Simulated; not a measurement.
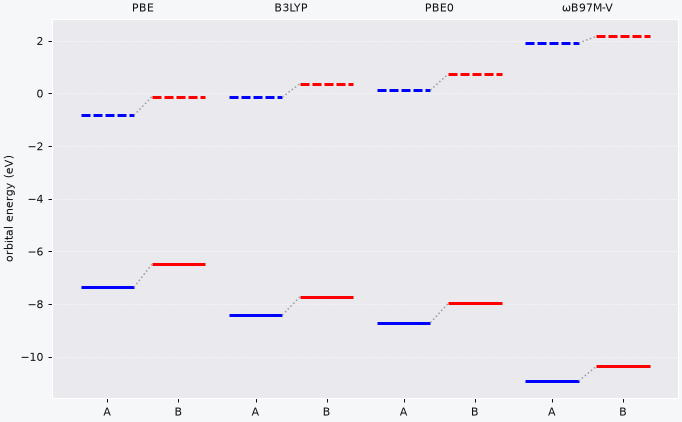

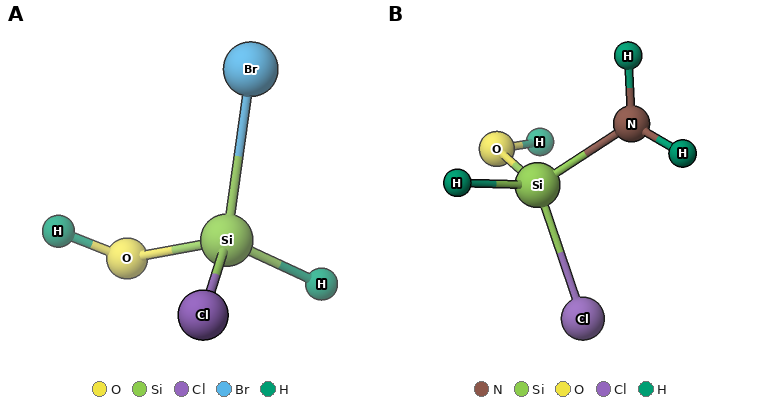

One change: A, SiH₂OBrCl (SMILES O[Si@H](Cl)Br), becomes B, SiNH₄OCl (SMILES N[Si@@H](O)Cl). Br on Si is replaced by NH₂. HOMO (solid) and LUMO (dashed) computed in def2-TZVPP at PBE0-D4/def2-TZVP geometries, both minima by their frequencies, gas phase. Empty levels above zero depend strongly on the basis.

### What does the change do to HOMO and LUMO?

PBE: the HOMO rises by 0.87 eV, the LUMO rises by 0.70 eV, and the separation goes from 6.53 to 6.37 eV. B3LYP: the HOMO rises by 0.70 eV, the LUMO rises by 0.51 eV, and the separation goes from 8.28 to 8.09 eV. PBE0: the HOMO rises by 0.73 eV, the LUMO rises by 0.61 eV, and the separation goes from 8.83 to 8.71 eV. ωB97M-V: the HOMO rises by 0.56 eV, the LUMO rises by 0.25 eV, and the separation goes from 12.84 to 12.53 eV.

### Do the functionals agree on the effect?

They agree on the direction for both levels; the HOMO shift lies between 0.56 and 0.87 eV and the LUMO shift between 0.25 and 0.70 eV, while the separations themselves differ by up to 6.3 eV between functionals.
